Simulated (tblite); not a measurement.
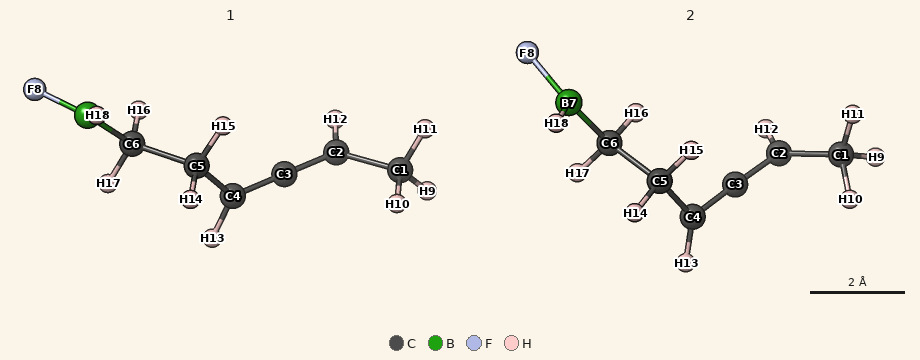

Two geometries of C₆H₁₀BF, drawn at one scale. One is the start of a relaxation, the other its converged end. Style: ball-and-stick. Shown at a tilt.

Theory: GFN2-xTB geometry optimisation, gas phase (tblite 0.8.0). 

**Which of the two is the end point?**

Structure 1 is the relaxed one. Over 146 geometry steps the energy falls by 0.932 eV. F8 moves most after the best rigid fit: 1.08 Å. By element the largest moves are F 1.08 Å, H 0.83 Å, B 0.56 Å, C 0.53 Å. Near-neighbour distances that change, for instance: B7–F8 1.459 → 1.318 Å, C4–H13 1.034 → 1.084 Å, C1–H10 1.131 → 1.087 Å, C1–C2 1.466 → 1.500 Å. Among the angles between lasting bonds that change: C5–C4–H13 128.1° → 115.5°, C1–C2–H12 127.3° → 115.7°, C3–C4–C5 114.0° → 124.6°. Groups turn about C4–C5 by about 35°, C1–C2 by about 25°.

Cost: the GFN2-xTB geometry optimisation behind this (18 atoms in its input) needed 0.72 s of wall time on one thread of Arm Neoverse V2, with a peak memory of 0.18 GiB. The host was shared, so the time is rough.
